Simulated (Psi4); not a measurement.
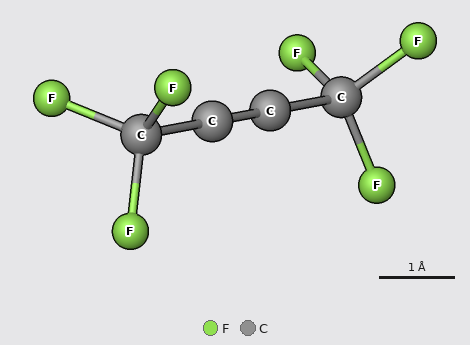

The input geometry (ball-and-stick view, seen at a tilt). Bond lengths as drawn: C–C 1.19 to 1.47 Å and C–F 1.33 Å.

# Run report: C₄F₆, single-point calculation

C₄F₆, SMILES FC(F)(F)C#CC(F)(F)F, computed with M06-2X/def2-SVP, RKS (Psi4 1.11).

The geometry comes from this level: PBE0-D4/def2-TZVP.

## The input (input.in)
```
memory 1600 MB

molecule m {
  0 1
  F     -0.457930    -2.575180    -1.070930
  C     -0.670720    -1.314450    -1.443270
  F     -1.976620    -1.159370    -1.652910
  F     -0.038990    -1.111400    -2.597850
  C     -0.193560    -0.380760    -0.417380
  C      0.194700     0.379780     0.417740
  C      0.670770     1.314410     1.443280
  F      1.181570     0.656410     2.482260
  F     -0.326350     2.077920     1.886260
  F      1.617140     2.112640     0.952790
  symmetry c1
}

set basis def2-SVP

energy("m06-2x")
```

Launched with:
```bash
psi4 input.in input.out -n 1
```

## Output
```
Psi4 1.11 release

   => Loading Basis Set <=

    Name: DEF2-SVP
    Role: ORBITAL
    Keyword: BASIS

         ---------------------------------------------------------
                                   SCF
                              RKS Reference
                        1 Threads,   1525 MiB Core
         ---------------------------------------------------------

  ==> Geometry <==

    Molecular point group: c1
    Full point group: C1

    Geometry (in Angstrom), charge = 0, multiplicity = 1:

       Center              X                  Y                   Z               Mass
    ------------   -----------------  -----------------  -----------------  -----------------
         F           -0.457879761747    -2.575224066626    -1.070912842237    18.998403162730
         C           -0.670669761747    -1.314494066626    -1.443252842237    12.000000000000
         F           -1.976569761747    -1.159414066626    -1.652892842237    18.998403162730
         F           -0.038939761747    -1.111444066626    -2.597832842237    18.998403162730
         C           -0.193509761747    -0.380804066626    -0.417362842237    12.000000000000
         C            0.194750238253     0.379735933374     0.417757157763    12.000000000000
         C            0.670820238253     1.314365933374     1.443297157763    12.000000000000
         F            1.181620238253     0.656365933374     2.482277157763    18.998403162730
         F           -0.326299761747     2.077875933374     1.886277157763    18.998403162730
         F            1.617190238253     2.112595933374     0.952807157763    18.998403162730

  Running in c1 symmetry.

  Rotational constants: A =      0.09542  B =      0.01807  C =      0.01807 [cm^-1]
  Rotational constants: A =   2860.54519  B =    541.80550  C =    541.80473 [MHz]
  Nuclear repulsion =  542.067278115308227

  Charge       = 0
  Multiplicity = 1
  Electrons    = 78
  Nalpha       = 39
  Nbeta        = 39

  ==> Algorithm <==

  SCF Algorithm Type is DF.
  DIIS enabled.
  MOM disabled.
  Fractional occupation disabled.
  Guess Type is SAD.
  Energy threshold   = 1.00e-06
  Density threshold  = 1.00e-06
  Integral threshold = 1.00e-12

  ==> Primary Basis <==

  Basis Set: DEF2-SVP
    Blend: DEF2-SVP
    Number of shells: 60
    Number of basis functions: 140
    Number of Cartesian functions: 150
    Spherical Harmonics?: true
    Max angular momentum: 2

  ==> DFT Potential <==

   => LibXC <=

    Version 7.1.2

   => Composite Functional: M06-2X <=

    Deriv               =              1
    GGA                 =           TRUE
    Meta                =           TRUE

    Exchange Hybrid     =           TRUE
    MP2 Hybrid          =          FALSE

   => Exchange Functionals <=

    1.0000   XC_HYB_MGGA_X_M06_2X

   => Exact (HF) Exchange <=

    0.5400               HF

   => Correlation Functionals <=

    1.0000   XC_MGGA_C_M06_2X

   => LibXC Density Thresholds  <==

    XC_MGGA_C_M06_2X:  1.00E-12
    XC_HYB_MGGA_X_M06_2X:  1.00E-15

   => Molecular Quadrature <=

    Radial Scheme          =       TREUTLER
    Pruning Scheme         =           NONE
    Nuclear Scheme         =       TREUTLER

    Blocking Scheme        =         OCTREE
    BS radius alpha        =              1
    Pruning alpha          =              1
    Radial Points          =             75
    Spherical Points       =            302
    Total Points           =         213446
    Total Blocks           =           1664
    Max Points             =            256
    Max Functions          =            124
    Weights Tolerance      =       1.00E-15

   => Loading Basis Set <=

    Name: (DEF2-SVP AUX)
    Role: JKFIT
    Keyword: DF_BASIS_SCF

  ==> Integral Setup <==

  DFHelper Memory: AOs need 0.101 GiB; user supplied 0.101 GiB.
  SCF_SUBTYPE=INCORE selected. In-core MEM_DF algorithm will be used.
  Using in-core AOs.

  ==> MemDFJK: Density-Fitted J/K Matrices <==

    J tasked:                   Yes
    K tasked:                   Yes
    wK tasked:                   No
    Memory [MiB]:               103
    Algorithm:                 Core
    Schwarz Cutoff:           1E-12
    Mask sparsity (%):      17.1122
    Fitting Condition:        1E-10

   => Auxiliary Basis Set <=

  Basis Set: (DEF2-SVP AUX)
    Blend: DEF2-UNIVERSAL-JKFIT
    Number of shells: 250
    Number of basis functions: 762
    Number of Cartesian functions: 914
    Spherical Harmonics?: true
    Max angular momentum: 4

  Cached 50.0% of DFT collocation blocks in 0.664 [GiB].

  Minimum eigenvalue in the overlap matrix is 6.4350475219E-04.
  Reciprocal condition number of the overlap matrix is 1.4422156612E-04.
    Using symmetric orthogonalization.

  ==> Pre-Iterations <==

  SCF Guess: Superposition of Atomic Densities via on-the-fly atomic UHF (no occupation information).

   -------------------------
    Irrep   Nso     Nmo
   -------------------------
     A        140     140
   -------------------------
    Total     140     140
   -------------------------

  ==> Iterations <==

                           Total Energy        Delta E     RMS |[F,P]|

   @DF-RKS iter SAD:  -750.17837490396096   -7.50178e+02   0.00000e+00
   @DF-RKS iter   1:  -750.39254514340189   -2.14170e-01   5.05006e-03 ADIIS/DIIS
   @DF-RKS iter   2:  -750.42124213071645   -2.86970e-02   4.97842e-03 ADIIS/DIIS
   @DF-RKS iter   3:  -750.58815855998193   -1.66916e-01   3.88969e-04 ADIIS/DIIS
   @DF-RKS iter   4:  -750.58931678362046   -1.15822e-03   1.42338e-04 ADIIS/DIIS
   @DF-RKS iter   5:  -750.58950279169699   -1.86008e-04   2.14671e-05 DIIS
   @DF-RKS iter   6:  -750.58950770777096   -4.91607e-06   4.70627e-06 DIIS
   @DF-RKS iter   7:  -750.58950795314820   -2.45377e-07   8.00981e-07 DIIS
  Energy and wave function converged.

  ==> Post-Iterations <==

   Electrons on quadrature grid:
      Ntotal   =   77.9999985302 ; deviation = -1.470e-06

    Orbital Energies [Eh]
    ---------------------

    Doubly Occupied:

       1A    -25.309242     2A    -25.309224     3A    -25.309044
       4A    -25.309031     5A    -25.308963     6A    -25.308949
       7A    -10.857076     8A    -10.857007     9A    -10.629870
      10A    -10.627097    11A     -1.477776    12A     -1.477705
      13A     -1.377560    14A     -1.377520    15A     -1.377475
      16A     -1.377434    17A     -0.947241    18A     -0.882351
      19A     -0.823373    20A     -0.762988    21A     -0.731595
      22A     -0.721826    23A     -0.721807    24A     -0.719891
      25A     -0.719872    26A     -0.596048    27A     -0.596041
      28A     -0.595114    29A     -0.595108    30A     -0.557504
      31A     -0.557433    32A     -0.555191    33A     -0.555112
      34A     -0.543783    35A     -0.533462    36A     -0.533445
      37A     -0.524379    38A     -0.420853    39A     -0.420842

    Virtual:

      40A     -0.004164    41A     -0.004144    42A      0.170370
      43A      0.182874    44A      0.225983    45A      0.226022
      46A      0.256165    47A      0.267769    48A      0.309930
      49A      0.316562    50A      0.316579    51A      0.391824
      52A      0.443556    53A      0.454409    54A      0.454432
      55A      0.474594    56A      0.521251    57A      0.521282
      58A      0.579088    59A      0.609120    60A      0.609142
      61A      0.759474    62A      0.759548    63A      0.770732
      64A      0.949768    65A      0.992905    66A      1.090405
      67A      1.113197    68A      1.113205    69A      1.142808
      70A      1.142835    71A      1.149229    72A      1.149253
      73A      1.213584    74A      1.279604    75A      1.352348
      76A      1.352558    77A      1.381158    78A      1.381163
      79A      1.391996    80A      1.392039    81A      1.462444
      82A      1.462478    83A      1.485678    84A      1.485697
      85A      1.522702    86A      1.522732    87A      1.541320
      88A      1.549080    89A      1.567283    90A      1.567307
      91A      1.785398    92A      1.785602    93A      1.824881
      94A      1.824904    95A      1.861921    96A      1.888776
      97A      1.888879    98A      1.937057    99A      1.962914
     100A      1.963000   101A      1.995656   102A      2.070693
     103A      2.070776   104A      2.110380   105A      2.110416
     106A      2.142460   107A      2.619512   108A      2.668537
     109A      2.668588   110A      3.056043   111A      3.056048
     112A      3.087498   113A      3.087729   114A      3.097975
     115A      3.097981   116A      3.100142   117A      3.100244
     118A      3.102439   119A      3.102479   120A      3.105127
     121A      3.105308   122A      3.183216   123A      3.202100
     124A      3.235223   125A      3.235456   126A      3.279291
     127A      3.279480   128A      3.363657   129A      3.480344
     130A      3.560831   131A      3.593684   132A      3.593760
     133A      3.661588   134A      3.661661   135A      3.730565
     136A      3.770471   137A      3.881757   138A      3.881894
     139A      3.892460   140A      3.892597

    Final Occupation by Irrep:
              A
    DOCC [    39 ]
    NA   [    39 ]
    NB   [    39 ]

  @DF-RKS Final Energy:  -750.58950795314820

   => Energetics <=

    Nuclear Repulsion Energy =            542.0672781153082269
    One-Electron Energy =               -2116.1230647436354957
    Two-Electron Energy =                 863.9078434663249482
    DFT Exchange-Correlation Energy =     -40.4415647911458791
    Empirical Dispersion Energy =           0.0000000000000000
    VV10 Nonlocal Energy =                  0.0000000000000000
    Total Energy =                       -750.5895079531481997

Computation Completed

Properties will be evaluated at   0.000000,   0.000000,   0.000000 [a0]

Properties computed using the SCF density matrix

 Multipole Moments:

 ------------------------------------------------------------------------------------
     Multipole            Electronic (a.u.)      Nuclear  (a.u.)        Total (a.u.)
 ------------------------------------------------------------------------------------

 L = 1.  Multiply by 2.5417464519 to convert [e a0] to [Debye]
 Dipole X            :         -0.0006700            0.0008288            0.0001588
 Dipole Y            :          0.0004712           -0.0007128           -0.0002416
 Dipole Z            :         -0.0002361            0.0002614            0.0000253
 Magnitude           :                                                    0.0002902

 ------------------------------------------------------------------------------------

	total time  =         10 seconds =       0.17 minutes

    Psi4 run time: 0:00:10.55
```

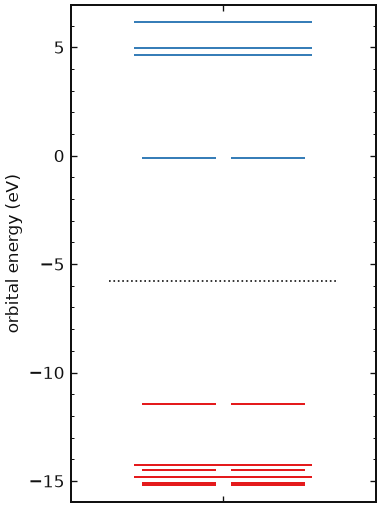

Orbital energies near the frontier; the dotted line parts filled from empty levels, and levels within 0.02 eV of each other stand side by side. Highest filled −11.45 eV, lowest empty −0.11 eV, 11.34 eV apart.

## Summary

| quantity | value |
| --- | --- |
| outcome | converged |
| total energy | −750.589508 hartree |
| basis functions | 140 |
| HOMO | −11.45 eV |
| LUMO | −0.11 eV |
| dipole moment | 0.00 D |
| hardware | 1 thread of Intel Xeon (Granite Rapids), 64 GiB of memory available, shared host |
| wall time | 12 s |
| peak memory | 1 GiB |
